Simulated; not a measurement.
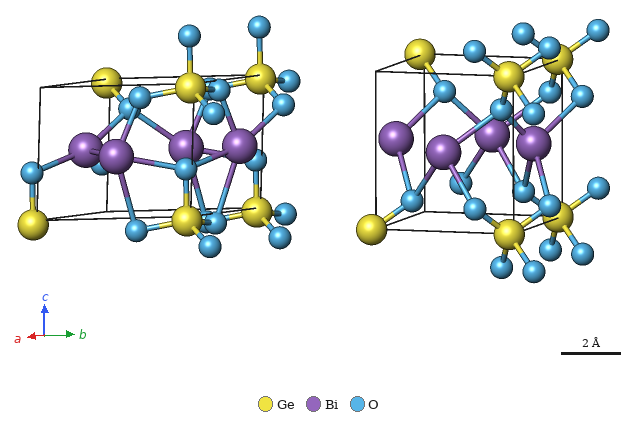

Two geometries of solid GeBi2O4 (built on the CdIn2Se4-111 type type), drawn at one scale. One is the start of a relaxation, the other its converged end. A ball-and-stick model of the cell of the calculation, reduced to other axes, seen slightly off an axis. Lengths and directions refer to the drawn axes.

The calculation used DFT, PBEsol, plane waves, PAW. Set-up: plane-wave cutoff 420 eV; k-point mesh 4 × 4 × 4; occupations fermi dirac; smearing width 0.05 eV; no spin polarisation; cell and atoms relaxed; force threshold 0.01 eV/Å; at most 120 steps.

Question: Which of the two is the end point?

Answer: The left one is the relaxed one. Case: shaken. After 53 accepted moves (68 points after the start) the energy has fallen by 383 meV per atom. The largest force component goes from 3.7 to 0.0048 eV/Å. The pressure goes from 3.45 to 0.00 GPa. The line search rejected the trial steps at points 4, 13, 17, 19, 21, 38, 45, 55 and more of the run, counted from 0. At 4 points the geometry stayed and the basis and grid were re-selected for the new cell (energy shift of 8.8 meV per atom at most each time). An O atom moves most relative to the cell: 1.92 Å along [2 −3 2]. By element the largest moves are O 1.92 Å, Bi 0.69 Å, Ge 0.17 Å. Cell: a 4.956 → 5.241 Å (+5.7 %), b 4.974 → 5.359 Å (+7.8 %), c 5.403 → 4.626 Å (−14.4 %), α 89.4° → 84.3°, β 89.6° → 82.7°, γ 89.4° → 103.9°. Volume −6.9 %. Among the contacts that change: Bi–O 2.645 → 4.642 Å, Bi–O 4.054 → 2.164 Å, Bi–O 2.459 → 4.287 Å, Bi–O 4.034 → 2.416 Å. New near contacts form, among them: Bi–O (4.03 → 2.42 Å), Bi–O (4.05 → 2.16 Å). Near contacts open, among them: Bi–O (2.46 → 4.29 Å). Bond angles that change, for instance: O–Bi–O 126.4° → 161.7°, O–Bi–O 107.6° → 80.9°, O–Bi–O 101.8° → 80.8°. The space group stays P1 (No. 1).

The PBEsol relaxation behind this (7 atoms in its input) took 7.9 min (wall time) on 4 threads of Arm Neoverse V1, with a peak memory of 0.57 GiB. The command was `dft run input.yaml --threads 4 --pin off --max-ram 4608MiB --backend cpu --events-out ev --progress --plain --runs-dir out`. The host was shared with other jobs. The program was a development build.
